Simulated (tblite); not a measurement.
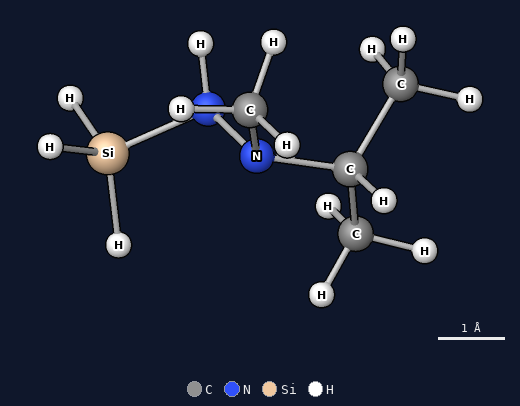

The structure as given in the input (ball-and-stick view, seen at a tilt).

# Geometry relaxation of C$_{4}$H$_{14}$N$_{2}$Si

The run: geometry relaxation of C$_{4}$H$_{14}$N$_{2}$Si. Method and program: GFN2-xTB geometry optimisation, gas phase (tblite 0.8.0).

Input
```
{"job": {"kind": "relax", "xc": "GFN2-xTB", "basis": "xTB"}, "charge": 0, "multiplicity": 1}
C     -1.121600    -1.529200    -0.889500
C     -1.169600    -0.141900    -0.226800
C     -1.659400    -0.275600     1.230700
N      0.136000     0.556700    -0.388400
C      0.048000     1.972100    -0.021600
N      1.178900    -0.114100     0.391000
Si     2.650000    -0.389500    -0.447200
H     -0.461200    -2.218300    -0.360200
H     -2.127100    -1.973100    -0.900200
H     -0.798000    -1.449300    -1.924100
H     -1.916700     0.431900    -0.775100
H     -1.795200     0.704300     1.701000
H     -2.653600    -0.761000     1.255700
H     -0.987800    -0.870300     1.844500
H     -0.155700     2.146500     1.037000
H     -0.741100     2.465900    -0.599200
H      0.985100     2.492900    -0.273100
H      1.377500     0.350500     1.276600
H      3.553900    -1.104000     0.492800
H      2.403700    -1.206300    -1.650400
H      3.245000     0.928900    -0.774100
```

The first line tells a small driver script what to run in tblite; the rest is the geometry in Å.

Run on 1 CPU thread, shared host.

Launched with:
```bash
OMP_NUM_THREADS=1 python <driver script> task.json out
```

The program's output
```
step      E/eV     max force
  0    -633.19723    0.970
  1    -633.25285    0.615
  2    -633.28691    0.534
  3    -633.31736    0.454
  4    -633.34227    0.546
  5    -633.36558    0.587
  6    -633.38660    0.391
  7    -633.40071    0.260
  8    -633.40905    0.204
  9    -633.41716    0.254
 10    -633.42570    0.242
 11    -633.43317    0.213
 12    -633.43855    0.166
 13    -633.44249    0.142
 14    -633.44577    0.153
 15    -633.44826    0.119
 16    -633.44982    0.086
 17    -633.45103    0.082
 18    -633.45230    0.085
 19    -633.45347    0.071
 20    -633.45434    0.057
 21    -633.45496    0.047
 22    -633.45553    0.068
 23    -633.45611    0.070
 24    -633.45656    0.049
 25    -633.45688    0.040
 26    -633.45715    0.037
 27    -633.45748    0.050
 28    -633.45786    0.049
 29    -633.45814    0.041
 30    -633.45829    0.023
 31    -633.45837    0.025
 32    -633.45845    0.022
 33    -633.45852    0.015
 34    -633.45857    0.017
 35    -633.45860    0.013
 36    -633.45863    0.012
 37    -633.45865    0.010
```

Trajectory as extended XYZ (Å, eV, eV/Å), 5 of the 38 frames kept, from step=0 to step=37
```
21
Properties=species:S:1:pos:R:3:forces:R:3 step=0 energy=-633.19723
C    -1.1216   -1.5292   -0.8895   -0.1720  -0.1100   0.0660
C    -1.1696   -0.1419   -0.2268    0.3650  -0.4230   0.3220
C    -1.6594   -0.2756    1.2307   -0.5810   0.0470   0.0430
N     0.1360    0.5567   -0.3884   -0.1720  -0.0760   0.9520
C     0.0480    1.9721   -0.0216    0.2090  -0.0270  -0.5440
N     1.1789   -0.1141    0.3910   -0.7700   0.5330  -0.2380
Si    2.6500   -0.3895   -0.4472    0.7490  -0.1410  -0.5090
H    -0.4612   -2.2183   -0.3602    0.0010   0.2570  -0.0480
H    -2.1271   -1.9731   -0.9002    0.2620   0.2050   0.0990
H    -0.7980   -1.4493   -1.9241    0.1340   0.0800   0.0690
H    -1.9167    0.4319   -0.7751    0.0950   0.3080  -0.1000
H    -1.7952    0.7043    1.7010    0.1500  -0.1480  -0.1250
H    -2.6536   -0.7610    1.2557    0.5240   0.1610  -0.1500
H    -0.9878   -0.8703    1.8445    0.1160   0.0300  -0.1510
H    -0.1557    2.1465    1.0370    0.0050  -0.0910   0.2170
H    -0.7411    2.4659   -0.5992    0.0590  -0.2820   0.0250
H     0.9851    2.4929   -0.2731   -0.1430  -0.3830   0.0460
H     1.3775    0.3505    1.2766   -0.6170  -0.1160   0.0600
H     3.5539   -1.1040    0.4928   -0.3110   0.2020  -0.1620
H     2.4037   -1.2063   -1.6504   -0.0280   0.2370   0.2700
H     3.2450    0.9289   -0.7741    0.1280  -0.2640  -0.1430
21
Properties=species:S:1:pos:R:3:forces:R:3 step=9 energy=-633.41716
C    -1.1064   -1.5139   -0.8731    0.0350   0.0440  -0.0250
C    -1.1663   -0.1436   -0.2070   -0.1000   0.0170   0.0130
C    -1.6703   -0.2801    1.2371    0.0940   0.0260  -0.0490
N     0.1168    0.5471   -0.3556   -0.1130  -0.0370   0.2240
C     0.0390    1.9511   -0.0287    0.0340   0.0250  -0.0190
N     1.1657   -0.0669    0.3680    0.1140  -0.0880  -0.0590
Si    2.6543   -0.3417   -0.4686   -0.0040   0.0120   0.0440
H    -0.4256   -2.1736   -0.3418    0.0020   0.0450   0.0200
H    -2.1020   -1.9512   -0.8766    0.0430  -0.0600  -0.0250
H    -0.7587   -1.4080   -1.8959    0.0160  -0.0220  -0.0280
H    -1.8694    0.4856   -0.7688   -0.0570  -0.0900   0.0200
H    -1.7784    0.7011    1.6955   -0.0340  -0.0480   0.0580
H    -2.6400   -0.7752    1.2429    0.0920   0.0440   0.0160
H    -0.9662   -0.8732    1.8196   -0.0660   0.0180  -0.0100
H    -0.1444    2.1538    1.0449    0.0160  -0.0730  -0.1670
H    -0.7529    2.4058   -0.6184    0.0120   0.1030  -0.0010
H     0.9958    2.3888   -0.2971    0.0700   0.1990  -0.0440
H     1.1967    0.2496    1.3371   -0.0260  -0.1820  -0.0300
H     3.4848   -1.0677    0.4972   -0.0470   0.0540   0.0260
H     2.3673   -1.1679   -1.6420   -0.0630   0.1110   0.0660
H     3.3513    0.8971   -0.8692   -0.0170  -0.0990  -0.0300
21
Properties=species:S:1:pos:R:3:forces:R:3 step=18 energy=-633.45230
C    -1.0904   -1.5056   -0.8708    0.0330   0.0260   0.0050
C    -1.1749   -0.1358   -0.2019   -0.0530   0.0210  -0.0060
C    -1.6682   -0.2797    1.2457    0.0670   0.0050  -0.0470
N     0.1090    0.5544   -0.3509   -0.0350  -0.0240   0.0590
C     0.0521    1.9668   -0.0475   -0.0150   0.0000   0.0310
N     1.1519   -0.0800    0.3533    0.0820  -0.0230  -0.0010
Si    2.6493   -0.3329   -0.4611   -0.0430   0.0070  -0.0020
H    -0.3981   -2.1426   -0.3292    0.0260  -0.0200   0.0110
H    -2.0711   -1.9747   -0.8865    0.0130  -0.0050   0.0210
H    -0.7357   -1.3993   -1.8915    0.0210   0.0210  -0.0040
H    -1.8940    0.4760   -0.7598   -0.0070   0.0040   0.0100
H    -1.7793    0.6931    1.7220   -0.0100  -0.0270  -0.0100
H    -2.6345   -0.7784    1.2515    0.0360   0.0200   0.0200
H    -0.9634   -0.8775    1.8208   -0.0390  -0.0070   0.0030
H    -0.1264    2.1671    1.0224    0.0020   0.0430  -0.0450
H    -0.7379    2.4278   -0.6355   -0.0370   0.0250   0.0080
H     1.0023    2.4200   -0.3252    0.0480  -0.0180  -0.0110
H     1.1464    0.1145    1.3540   -0.0490  -0.0100  -0.0520
H     3.4587   -1.0399    0.5328   -0.0110  -0.0030  -0.0030
H     2.3160   -1.1246   -1.6383    0.0050  -0.0410  -0.0330
H     3.3792    0.8682   -0.9047   -0.0320   0.0060   0.0480
21
Properties=species:S:1:pos:R:3:forces:R:3 step=28 energy=-633.45786
C    -1.0744   -1.5005   -0.8680    0.0070   0.0000   0.0010
C    -1.1793   -0.1326   -0.1990   -0.0340   0.0050   0.0010
C    -1.6655   -0.2817    1.2487    0.0110   0.0030  -0.0020
N     0.0987    0.5629   -0.3478   -0.0070  -0.0250   0.0220
C     0.0547    1.9782   -0.0528   -0.0070  -0.0160   0.0110
N     1.1397   -0.0854    0.3441    0.0420   0.0120   0.0220
Si    2.6347   -0.3428   -0.4682   -0.0110   0.0300   0.0180
H    -0.3741   -2.1294   -0.3265    0.0240  -0.0020   0.0110
H    -2.0473   -1.9846   -0.8832   -0.0050  -0.0080  -0.0010
H    -0.7178   -1.3863   -1.8872    0.0040   0.0090  -0.0080
H    -1.9065    0.4711   -0.7537   -0.0130   0.0200  -0.0070
H    -1.7729    0.6896    1.7269    0.0000  -0.0010   0.0090
H    -2.6330   -0.7763    1.2597   -0.0030   0.0070  -0.0010
H    -0.9661   -0.8856    1.8230    0.0000  -0.0020  -0.0030
H    -0.1175    2.1985    1.0131    0.0180  -0.0090  -0.0010
H    -0.7365    2.4434   -0.6373    0.0000  -0.0020  -0.0190
H     1.0111    2.4129   -0.3419    0.0000   0.0090  -0.0020
H     1.1247    0.0767    1.3498   -0.0210   0.0020  -0.0380
H     3.4420   -1.0467    0.5279    0.0030  -0.0320   0.0110
H     2.3226   -1.1393   -1.6500    0.0040   0.0000  -0.0140
H     3.3537    0.8750   -0.8783   -0.0100   0.0000  -0.0100
21
Properties=species:S:1:pos:R:3:forces:R:3 step=37 energy=-633.45865
C    -1.0705   -1.4986   -0.8669    0.0020  -0.0040   0.0000
C    -1.1833   -0.1312   -0.1980    0.0000  -0.0020  -0.0010
C    -1.6666   -0.2812    1.2503   -0.0010  -0.0010   0.0030
N     0.0962    0.5624   -0.3475    0.0010  -0.0020   0.0040
C     0.0554    1.9781   -0.0554    0.0000  -0.0010  -0.0010
N     1.1379   -0.0847    0.3440   -0.0020  -0.0010   0.0080
Si    2.6333   -0.3427   -0.4660   -0.0040   0.0020   0.0010
H    -0.3634   -2.1205   -0.3250    0.0080   0.0010   0.0000
H    -2.0386   -1.9925   -0.8828   -0.0010   0.0020   0.0030
H    -0.7137   -1.3803   -1.8858   -0.0030   0.0020  -0.0010
H    -1.9109    0.4730   -0.7523    0.0000   0.0040  -0.0030
H    -1.7705    0.6887    1.7324    0.0060   0.0020   0.0000
H    -2.6356   -0.7727    1.2633   -0.0030   0.0030  -0.0050
H    -0.9675   -0.8889    1.8207    0.0000  -0.0030   0.0030
H    -0.1113    2.2004    1.0109   -0.0010  -0.0020   0.0000
H    -0.7359    2.4428   -0.6407   -0.0010   0.0000   0.0010
H     1.0114    2.4121   -0.3476   -0.0030  -0.0010  -0.0050
H     1.1156    0.0714    1.3496    0.0020   0.0020  -0.0080
H     3.4351   -1.0605    0.5263   -0.0020   0.0020   0.0000
H     2.3288   -1.1368   -1.6524   -0.0050   0.0040  -0.0050
H     3.3453    0.8786   -0.8774    0.0070  -0.0040   0.0060
```

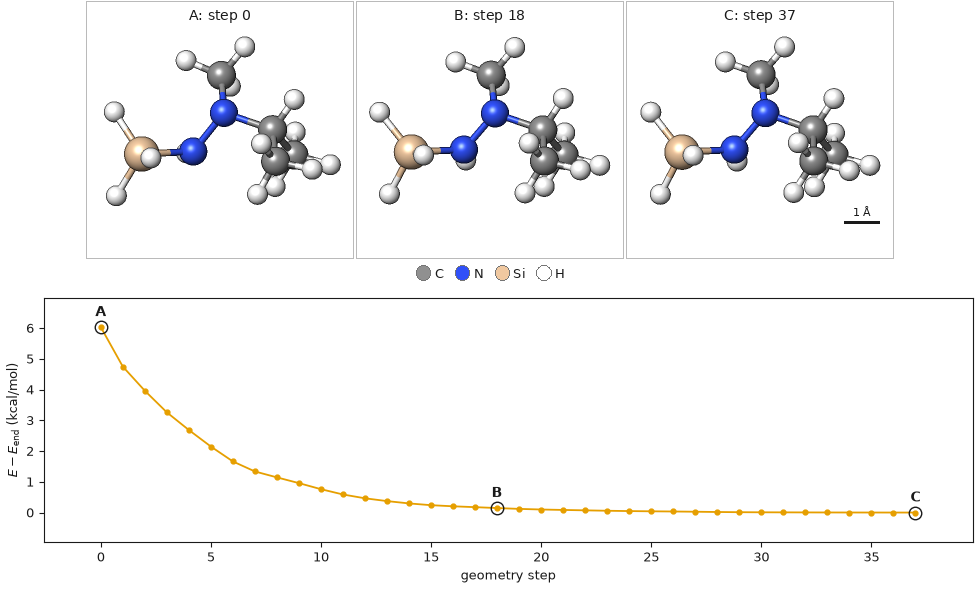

Frames of the relaxation (ball-and-stick view, seen at a tilt) above the curves, on which the letters mark them (steps are counted from 0).

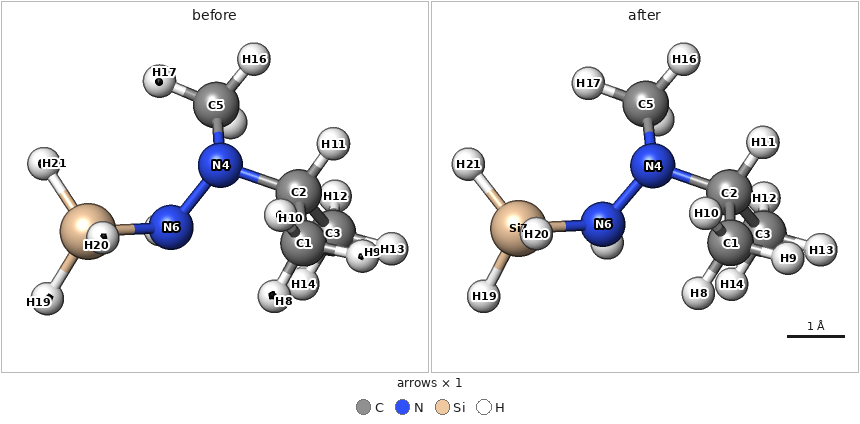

Before (left) and after (right) the relaxation, at one scale (ball-and-stick view, seen at a tilt). The black arrows give the displacements, at true length. After 37 geometry steps the energy has fallen by 6.03 kcal/mol. The largest force component goes from 0.95 to 0.008 eV/Å. The largest move after the best rigid fit is that of H18, 0.39 Å. Largest moves by element: H 0.39 Å, N 0.07 Å, C 0.06 Å, Si 0.05 Å. Distances before and after: N4–N6 1.465 → 1.408 Å, C2–N4 1.490 → 1.463 Å, Si7–H19 1.487 → 1.464 Å, C3–H13 1.107 → 1.087 Å. Among the angles that change: Si7–N6–H18 109.3° → 120.5°, N6–Si7–H21 108.0° → 115.3°, N6–Si7–H20 110.1° → 106.4°. (Atoms are counted from 1 in the order of the input.)

Summary

```tsv
quantity	value
outcome	converged
total energy	−633.4587 eV
peak memory	0.18 GiB
```

Run time: the GFN2-xTB geometry optimisation behind this (21 atoms in its input) needed 0.4 s (wall time) on one thread of Arm Neoverse N1. The machine was shared with other jobs, which can slow a run.
